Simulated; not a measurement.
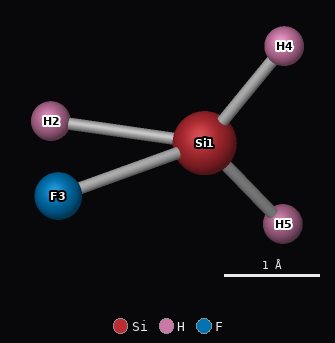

The input geometry (ball-and-stick view, seen at a tilt; atoms are numbered from 1 in the order of the input). Bond lengths as drawn: F–Si 1.79 Å and H–Si 1.46 to 1.66 Å.

Geometry relaxation of SiH3F

SiH3F, computed with RKS B3LYP-D4/def2-SVP.

The input holds or restrains some coordinates. It belongs to a series of runs on one base structure; here: pulled along the bonds that form and break, towards end A. Figures and captions count atoms from 1; the log counts them from 0 in places.

Input file
```yaml
crystal:
  periodic: [false, false, false]
  atoms:
    - { symbol: Si, position_ang: [0.0, 0.0, 0.0] }
    - { symbol: H, position_ang: [0.8854, 0.0, 1.4041] }
    - { symbol: F, position_ang: [1.7331, 0.0, 0.448] }
    - { symbol: H, position_ang: [-0.6877, 1.1914, -0.4862] }
    - { symbol: H, position_ang: [-0.6877, -1.1914, -0.4862] }
basis:
  gaussian: { orbitals: def2-SVP }
hamiltonian:
  xc: b3lyp
  dispersion: d4
relax:
  f_tol: 0.15
  max_steps: 25
  restrain:
    - { distance: [1, 2], at: 2.12, k: 30.0 }
    - { distance: [0, 1], at: 1.46, k: 30.0 }
    - { distance: [0, 2], at: 1.59, k: 30.0 }
output:
  orbitals: {}
```

Launched with:
```bash
dft run input.yaml --threads 1 --pin off --max-ram 2048MiB --backend cpu --events-out ev --progress --plain --runs-dir out
```

What the program printed
```
The last accepted step is kept in [file] (removed where the run ends without a failure and the disk answers)
Engine: dft, aarch64-unknown-linux-gnu
Functional definition: B3LYP
  parameter a0 = 0.2
  parameter ax = 0.72
  parameter ac = 0.81
  exchange = (1 - a0 - ax)*slater_x + ax*b88_x + a0*exact_x
  correlation = (1 - ac)*vwn_rpa_c + ac*lyp_c
476 factors; integrals over basis functions are off by at most 3.8e-4 eV
mean field evaluation 1: about -10634.6013 eV, gradient 3.0e1 eV
mean field evaluation 2: about -10628.2019 eV, gradient 6.9e1 eV
mean field evaluation 4: about -10636.2281 eV, gradient 1.6e0 eV
mean field evaluation 8: about -10636.2365 eV, gradient 6.4e-2 eV
mean field evaluation 16: about -10636.2365 eV, gradient 2.8e-5 eV
mean field -10636.23649323 eV, -390.8744816262 hartree, gradient 2.8e-5 eV, S^2 0.000000; 0 other end points of the search recorded, 0 dependent functions left out
the calculation of the forces begins
reference -10636.23668352 eV, -390.8744886193 hartree; 13, 13 occupied and 34, 34 virtual orbitals, 476 factors
relax step   1: F+E_penalty+E_count = -10636.31233542 eV  Δ(F+E_penalty+E_count) = +0.000e0 eV  max|allowed force component| = 4.427e0 eV/Å  E_restraint = 11.84010469 eV  max|allowed force component, restraints' pulls added| = 2.425e1 eV/Å  Δτ_max = 0.0000 Å  (26 SCF iters, accepted)
  distance H 1 - F 2 = 1.2778 Å
  distance Si 0 - H 1 = 1.6599 Å
  distance Si 0 - F 2 = 1.7901 Å
these checks for a lower state are left out or cut short: starts, cluster_reference, orbital_swaps, neighbouring_geometries, increment
476 factors; integrals over basis functions are off by at most 4.8e-4 eV
mean field -10638.13669566 eV, -390.9443127775 hartree, gradient 1.7e-5 eV, S^2 0.000000; 0 other end points of the search recorded, 0 dependent functions left out
the calculation of the forces begins
reference -10638.13688478 eV, -390.9443197277 hartree; 13, 13 occupied and 34, 34 virtual orbitals, 476 factors
relax step   2: F+E_penalty+E_count = -10638.21139160 eV  Δ(F+E_penalty+E_count) = -1.899e0 eV  max|allowed force component| = 3.258e0 eV/Å  E_restraint = 4.16508720 eV  max|allowed force component, restraints' pulls added| = 1.471e1 eV/Å  Δτ_max = 0.1926 Å  (27 SCF iters, accepted)
  distance H 1 - F 2 = 1.6343 Å
  distance Si 0 - H 1 = 1.5527 Å
  distance Si 0 - F 2 = 1.7721 Å
these checks for a lower state are left out or cut short: starts, cluster_reference, orbital_swaps, neighbouring_geometries, increment
476 factors; integrals over basis functions are off by at most 6.3e-4 eV
mean field -10639.35564802 eV, -390.9891084505 hartree, gradient 2.6e-5 eV, S^2 0.000000; 0 other end points of the search recorded, 0 dependent functions left out
the calculation of the forces begins
reference -10639.35584037 eV, -390.9891155192 hartree; 13, 13 occupied and 34, 34 virtual orbitals, 476 factors
relax step   3: F+E_penalty+E_count = -10639.43146511 eV  Δ(F+E_penalty+E_count) = -1.220e0 eV  max|allowed force component| = 2.074e0 eV/Å  E_restraint = 0.58752935 eV  max|allowed force component, restraints' pulls added| = 5.565e0 eV/Å  Δτ_max = 0.1950 Å  (25 SCF iters, accepted)
  distance H 1 - F 2 = 1.9721 Å
  distance Si 0 - H 1 = 1.5126 Å
  distance Si 0 - F 2 = 1.7106 Å
these checks for a lower state are left out or cut short: starts, cluster_reference, orbital_swaps, neighbouring_geometries, increment
476 factors; integrals over basis functions are off by at most 7.2e-4 eV
mean field evaluation 32: about -10640.1334 eV, gradient 2.9e-1 eV
mean field -10640.13304345 eV, -391.0176772057 hartree, gradient 1.1e-5 eV, S^2 0.000000; 0 other end points of the search recorded, 0 dependent functions left out
the calculation of the forces begins
reference -10640.13323631 eV, -391.0176842932 hartree; 13, 13 occupied and 34, 34 virtual orbitals, 476 factors
relax step   4: F+E_penalty+E_count = -10640.20910690 eV  Δ(F+E_penalty+E_count) = -7.776e-1 eV  max|allowed force component| = 1.263e0 eV/Å  E_restraint = 0.05700528 eV  max|allowed force component, restraints' pulls added| = 1.651e0 eV/Å  Δτ_max = 0.1963 Å  (24 SCF iters, accepted)
  distance H 1 - F 2 = 2.1679 Å
  distance Si 0 - H 1 = 1.4740 Å
  distance Si 0 - F 2 = 1.6262 Å
these checks for a lower state are left out or cut short: starts, cluster_reference, orbital_swaps, neighbouring_geometries, increment
476 factors; integrals over basis functions are off by at most 7.2e-4 eV
mean field -10640.16516030 eV, -391.0188574781 hartree, gradient 1.6e-5 eV, S^2 0.000000; 0 other end points of the search recorded, 0 dependent functions left out
the calculation of the forces begins
reference -10640.16535297 eV, -391.0188645586 hartree; 13, 13 occupied and 34, 34 virtual orbitals, 476 factors
relax step   5: F+E_penalty+E_count = -10640.24128444 eV  Δ(F+E_penalty+E_count) = -3.218e-2 eV  max|allowed force component| = 1.344e0 eV/Å  E_restraint = 0.04503811 eV  max|allowed force component, restraints' pulls added| = 8.527e-2 eV/Å  Δτ_max = 0.0294 Å  (22 SCF iters, accepted)
  distance H 1 - F 2 = 2.1736 Å
  distance Si 0 - H 1 = 1.4524 Å
  distance Si 0 - F 2 = 1.5983 Å
```

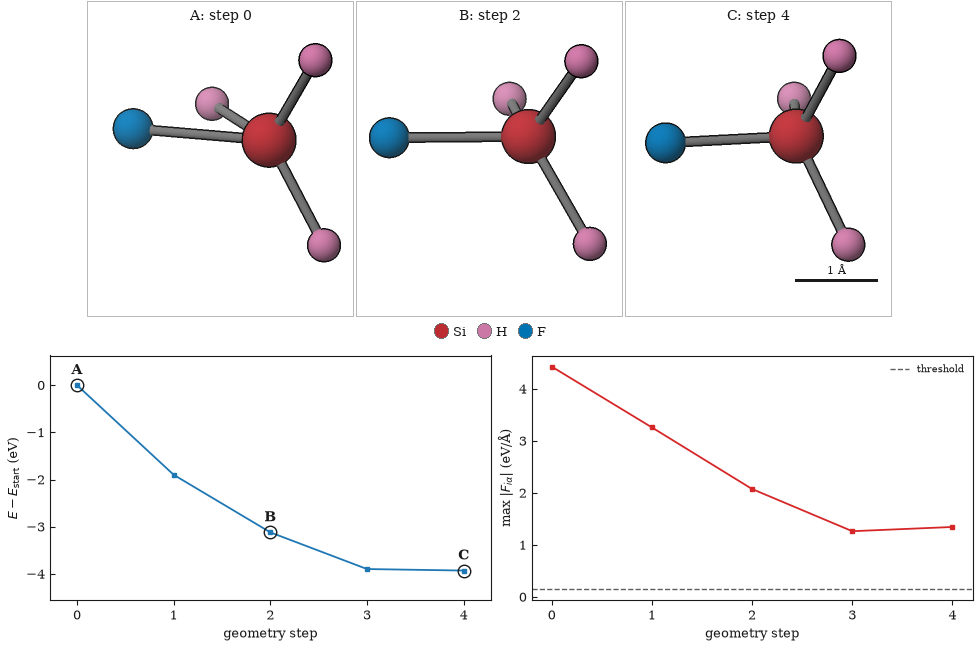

Frames of the restrained relaxation (ball-and-stick view, seen at a tilt) above the curves, on which the letters mark them (the first geometry is step 0 here and step 1 in the log).

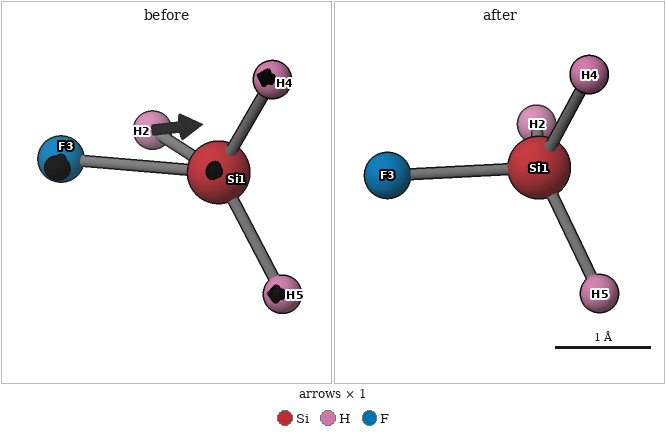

Before (left) and after (right) the restrained relaxation, at one scale (ball-and-stick view, seen at a tilt). The black arrows give the displacements, at true length. After 4 geometry steps the energy has fallen by 3.929 eV. Largest force component: 4.4 eV/Å at the start, 1.3 eV/Å at the end. H2 moves most after the best rigid fit: 0.55 Å. Largest moves by element: H 0.55 Å, F 0.54 Å, Si 0.22 Å. Among the contacts that change: Si1–H2 1.660 → 1.452 Å, Si1–F3 1.790 → 1.598 Å, Si1–H4 1.459 → 1.488 Å. Among the angles that change: H2–Si1–F3 43.3° → 90.7°, F3–Si1–H4 122.7° → 112.2°, H2–Si1–H4 122.2° → 115.5°. (Atoms are counted from 1 in the order of the input.)

```
476 factors; integrals over basis functions are off by at most 7.2e-4 eV
mean field -10640.16516030 eV, -391.0188574781 hartree, gradient 1.6e-5 eV, S^2 0.000000; 1 other end points of the search recorded, 0 dependent functions left out
the calculation of the forces begins
reference -10640.16535297 eV, -391.0188645586 hartree; 13, 13 occupied and 34, 34 virtual orbitals, 476 factors
Total energy: -10640.24147711 eV, -391.0216620689 hartree
Atom 0 at     0.153675     0.000000     0.159526 Å, force    -0.287959     0.000000     0.333587 eV/Å
Atom 1 at     0.362899    -0.000000     1.596803 Å, force    -1.082980    -0.000000     0.979336 eV/Å
Atom 2 at     1.732151     0.000000    -0.091340 Å, force     1.344349     0.000000    -1.331250 eV/Å
Atom 3 at    -0.502813     1.215432    -0.392644 Å, force     0.013295    -0.000431     0.009164 eV/Å
Atom 4 at    -0.502813    -1.215432    -0.392644 Å, force     0.013295     0.000431     0.009164 eV/Å
Dipole moment:    -0.326528     0.000000    -0.007285 e Å
```

Trajectory as extended XYZ (Å, eV, eV/Å), 5 frames, from step=1 to step=5
```
5
Properties=species:S:1:pos:R:3:forces:R:3 step=1 energy=-10636.31234
Si    0.0000    0.0000    0.0000   -0.1951   0.0000   4.4271
H     0.8854    0.0000    1.4041   -3.6884   0.0000   1.2135
F     1.7331    0.0000    0.4480    2.9030   0.0000  -3.8453
H    -0.6877    1.1914   -0.4862    0.4903   0.5885  -0.8977
H    -0.6877   -1.1914   -0.4862    0.4903  -0.5885  -0.8977
5
Properties=species:S:1:pos:R:3:forces:R:3 step=2 energy=-10638.21139
Si    0.0417    0.0000    0.1022    2.2218   0.0000   2.3705
H     0.7258    0.0000    1.4961   -3.2240   0.0000   0.8499
F     1.8059    0.0000    0.2697   -0.1339   0.0000  -3.2585
H    -0.6651    1.1863   -0.4942    0.5681  -0.0248   0.0190
H    -0.6651   -1.1863   -0.4942    0.5681   0.0248   0.0190
5
Properties=species:S:1:pos:R:3:forces:R:3 step=3 energy=-10639.43146
Si    0.1358    0.0000    0.1416    1.5095   0.0000   0.8486
H     0.5573    0.0000    1.5942   -2.0742   0.0000   0.3149
F     1.8459    0.0000    0.1013   -1.1912   0.0000  -2.0446
H    -0.6479    1.1759   -0.4787    0.8780  -0.3450   0.4406
H    -0.6479   -1.1759   -0.4787    0.8780   0.3450   0.4406
5
Properties=species:S:1:pos:R:3:forces:R:3 step=4 energy=-10640.20911
Si    0.1447    0.0000    0.1557    0.5072   0.0000   0.4597
H     0.3872    0.0000    1.6096   -1.2191   0.0000   0.5780
F     1.7548    0.0000   -0.0725    0.3852   0.0000  -1.2632
H    -0.5218    1.2228   -0.4065    0.1634  -0.1958   0.1128
H    -0.5218   -1.2228   -0.4065    0.1634   0.1958   0.1128
5
Properties=species:S:1:pos:R:3:forces:R:3 step=5 energy=-10640.24128
Si    0.1537    0.0000    0.1595   -0.2880   0.0000   0.3336
H     0.3629    0.0000    1.5968   -1.0830   0.0000   0.9793
F     1.7322    0.0000   -0.0913    1.3443   0.0000  -1.3313
H    -0.5028    1.2154   -0.3926    0.0133  -0.0004   0.0092
H    -0.5028   -1.2154   -0.3926    0.0133   0.0004   0.0092
```

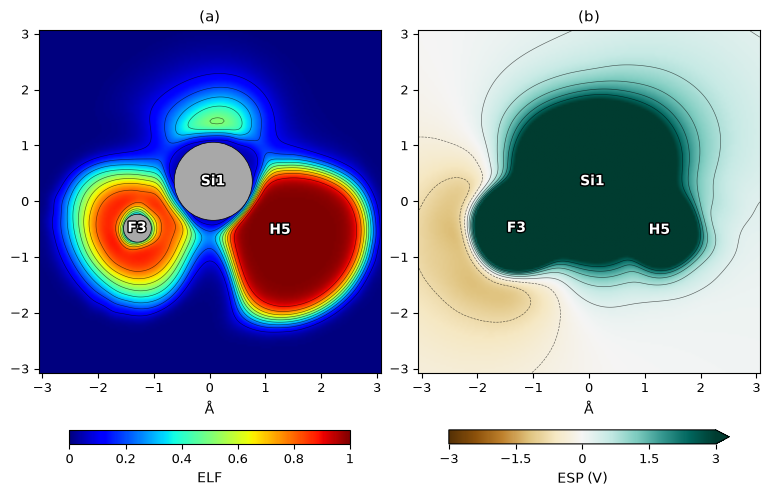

(a) electron localisation function; (b) molecular electrostatic potential on the plane of atoms F3, Si1 and H5. Grey discs, where drawn, cover atomic cores. Atoms in the plane: Si, F and H. Si–F (1.60 Å): the ELF peaks at about 0.85 between the atoms.

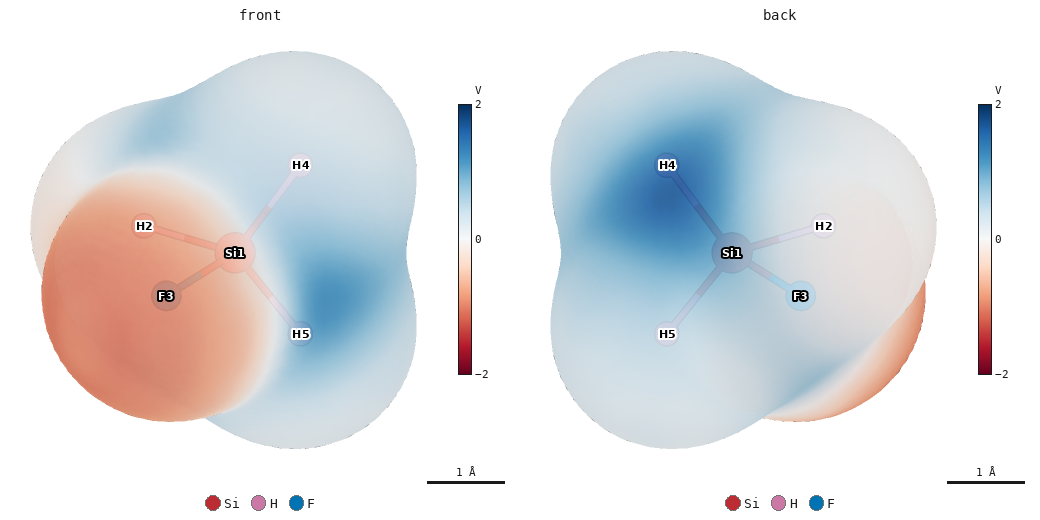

The molecular electrostatic potential painted on the density surface at 0.001 e/bohr³, seen at a tilt and from behind; red is negative and blue positive.

Results in brief

```csv
quantity,value
outcome,converged under the restraints of the input
total energy,−10640.2415 eV
mean-field energy,−10640.1654 eV
"largest force (length of the vector) at the end, held atoms and coordinates included",1.892 eV/Å
hardware,"1 thread of Arm Neoverse V1, 24 GiB of memory available, shared host"
wall time,5.4 s
peak memory,0.1 GiB
```
